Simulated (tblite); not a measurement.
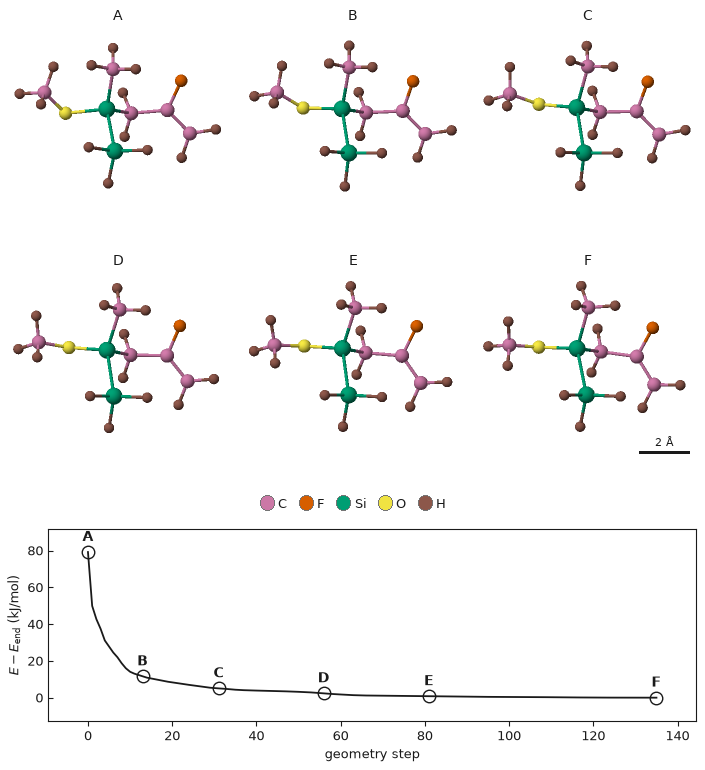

Frames of a relaxation of C5H13FOSi2, marked on the history of the run. A ball-and-stick model, seen at a tilt.

Computed with tblite, GFN2-xTB geometry optimisation, gas phase. 

Describe the path.

Answer. The largest move after the best rigid fit is that of an H atom, 0.87 Å. By element the largest moves are H 0.87 Å, C 0.49 Å, O 0.47 Å, Si 0.22 Å, F 0.15 Å. Near-neighbour distances that change, for instance: O–Si 1.738 → 1.639 Å, C–Si 1.835 → 1.922 Å, Si–Si 2.239 → 2.320 Å, C–Si 1.854 → 1.912 Å. Bond angles that change, for instance: Si–O–C 111.6° → 127.1°, Si–Si–O 104.9° → 112.5°, C–C–Si 116.9° → 109.8°. Among other motions, groups turn about O–Si by about 40°, C–Si by about 25°. The energy falls by 79.2 kJ/mol in 135 geometry steps. Cost: 5 s on 1 thread of AMD EPYC, on a shared host. From step 0 to 13: an H atom moves most (0.26 Å), energy −67.6 kJ/mol. From step 13 to 31: an H atom moves most (0.30 Å), energy −6.50 kJ/mol. From step 31 to 56: an H atom moves most (0.25 Å), energy −2.71 kJ/mol. From step 56 to 81: H atoms move most (0.27 Å), energy −1.57 kJ/mol. From step 81 to 135: an H atom moves most (0.20 Å), energy −0.77 kJ/mol.

```tsv
step	E − E(0), kJ/mol
0	0.00
1	-29.30
2	-36.50
3	-41.74
4	-48.08
5	-51.34
6	-54.62
7	-57.21
8	-60.46
9	-63.20
10	-65.09
17	-69.64
23	-71.92
30	-73.98
36	-75.00
43	-75.50
49	-75.91
56	-76.85
63	-77.82
69	-78.11
76	-78.29
82	-78.45
89	-78.63
96	-78.76
102	-78.82
109	-78.93
115	-79.06
122	-79.14
128	-79.17
135	-79.19
```
